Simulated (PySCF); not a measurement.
# C2H10OSi2 (SMILES [SiH3]CCO[SiH3]): what the fields show

The calculation's input:

```
{"job": {"kind": "uv", "xc": "PBE0", "basis": "def2-SVPD", "nstates": 8, "ntriplets": 3}, "charge": 0, "multiplicity": 1}
Si    -1.971077     0.279356    -0.509946
C     -1.175873    -0.325008     1.114793
C      0.271354    -0.676567     0.827388
O      0.767298     0.244267    -0.106372
Si     2.300197     0.508543    -0.557715
H     -1.550649     1.640242    -0.827576
H     -3.425095     0.266873    -0.299887
H     -1.644490    -0.652390    -1.589668
H     -1.219169     0.468706     1.860609
H     -1.690144    -1.188591     1.533339
H      0.890096    -0.661028     1.733666
H      0.337367    -1.683944     0.396706
H      3.125893     0.869326     0.600838
H      2.087642     1.602826    -1.489370
H      2.892238    -0.684621    -1.172822
```

Command:

```sh
OMP_NUM_THREADS=1 python probes_run.py task.json out
```

Geometry: GFN2-xTB.

The calculation used PBE0/def2-SVPD, SCF density, gas phase in PySCF.

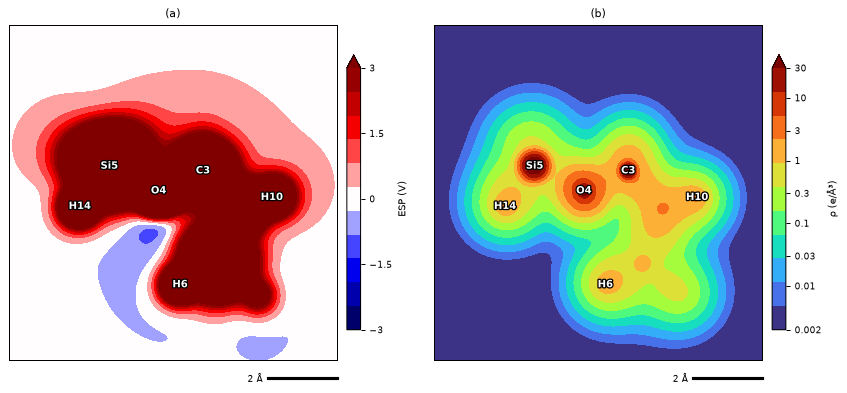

Figure 1. (a) electrostatic potential; (b) total electron density on the plane of atoms C3, O4 and Si5.

> What does the map show?

The section cuts through C, O, Si and H sites. C–O (1.40 Å): ρ at the midpoint is about 2.1 e/Å³, with its minimum of 1.7 e/Å³ about 0.5 Å from C. Si–O (1.62 Å): ρ at the midpoint is about 1.2 e/Å³. Si–H (1.45 Å): ρ at the midpoint is about 0.82 e/Å³. In this plane, outside the dense part of the molecule, the potential is most negative (−1.0 V) near O4.

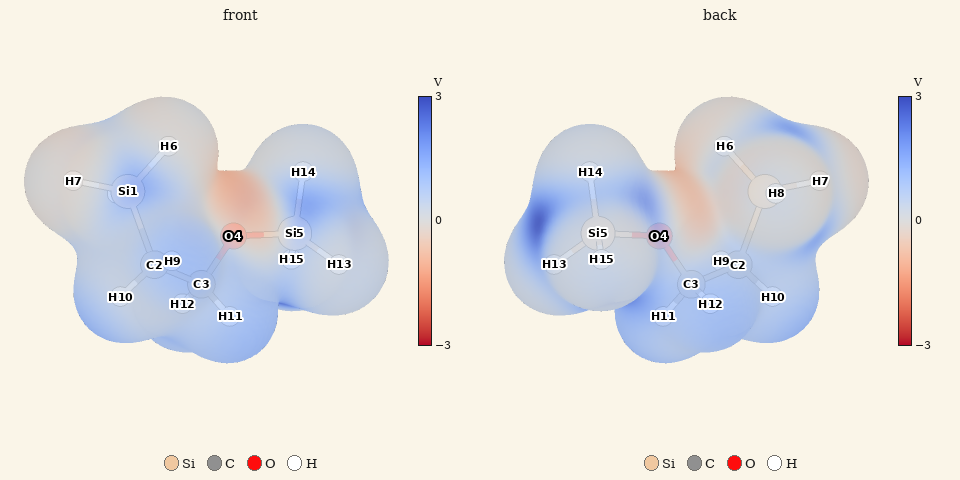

Figure 2. The electrostatic potential painted on the density surface at 0.004 e/bohr³, seen from the front and from behind; red is negative and blue positive.

> Where is the surface potential most negative and most positive?

The most negative region (about −0.9 V) lies over O4, the most positive (about +2.3 V) over Si5.

> How polar is the molecule by this calculation?

Its dipole moment is 1.52 D.

The TDDFT PBE0/def2-SVPD run behind this (15 atoms in its input) needed 53 s on one thread of Arm Neoverse N1, with a peak memory of 0.77 GiB. The host was shared with other jobs, which can slow a run.
